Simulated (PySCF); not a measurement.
**Run report: Si2H4O2, single-point calculation**

- system: Si2H4O2
- method: MP2/ccECP-aug-cc-pVDZ, RHF, core potentials ccecp (PySCF 2.14.0)

The geometry comes from this level: GFN2-xTB.

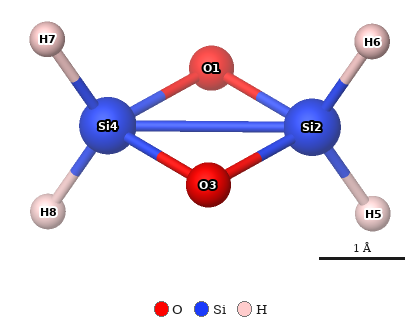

Fig. 1: The input geometry (ball-and-stick view, seen at a tilt; atoms are numbered from 1 in the order of the input). Bond lengths as drawn: H–Si 1.44 to 1.45 Å, O–Si 1.67 Å and Si–Si 2.41 Å.

Input file (job.py)
```python
from pyscf import gto, scf, mp

system = gto.M(
    atom='''
O   -0.750250   0.046050   0.881630
Si   0.052810   1.201510  -0.020110
O    0.749310  -0.046160  -0.881770
Si  -0.052010  -1.201380   0.020520
H   -0.875460   1.938150  -0.845190
H    1.039170   1.881590   0.786440
H    0.876100  -1.938640   0.845310
H   -1.039660  -1.881120  -0.786840
''',
    max_memory=1860,
    ecp='ccecp',
    verbose=3,
    basis='ccecp-aug-cc-pvdz',
    spin=0,
)

mf = scf.RHF(system)
mf.conv_tol = 1e-10
mf.kernel()
if not mf.converged:
    mf = mf.newton().run(mf.mo_coeff, mf.mo_occ)

pt = mp.MP2(mf).run()
etot = pt.e_tot
print(f'total energy: {etot:.8f} hartree')
```

Command:
```bash
OMP_NUM_THREADS=1 python job.py
```

What the program printed
```
converged SCF energy = -41.5174141010357
E(RMP2) = -42.0938909508206  E_corr = -0.576476849784828
E(SCS-RMP2) = -42.089899262827  E_corr = -0.572485161791217
total energy: -42.09389095 hartree
```

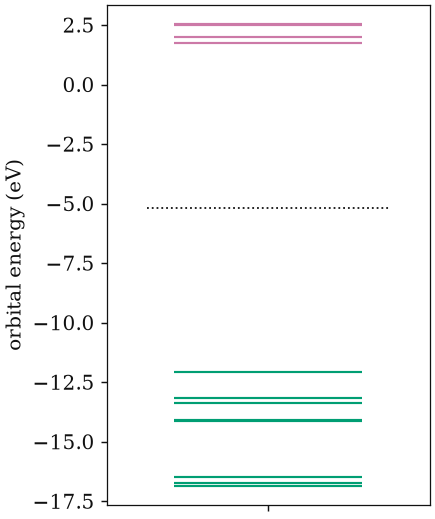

Fig. 2: Orbital energies near the frontier (SCF reference); the dotted line parts filled from empty levels, and levels within 0.02 eV of each other stand side by side. Highest filled −12.08 eV, lowest empty 1.73 eV, 13.81 eV apart.

Summary

```tsv
quantity	value
outcome	converged
total energy	−42.093891 hartree
SCF energy	−41.517414 hartree
correlation energy	−0.576477 hartree
basis functions	124
HOMO of the SCF reference	−12.08 eV
LUMO of the SCF reference	1.73 eV
hardware	1 thread of Intel Xeon @ 2.50GHz (Skylake/Cascade Lake), 189 GiB of memory available, shared host
wall time	26 s
peak memory	0.43 GiB
```
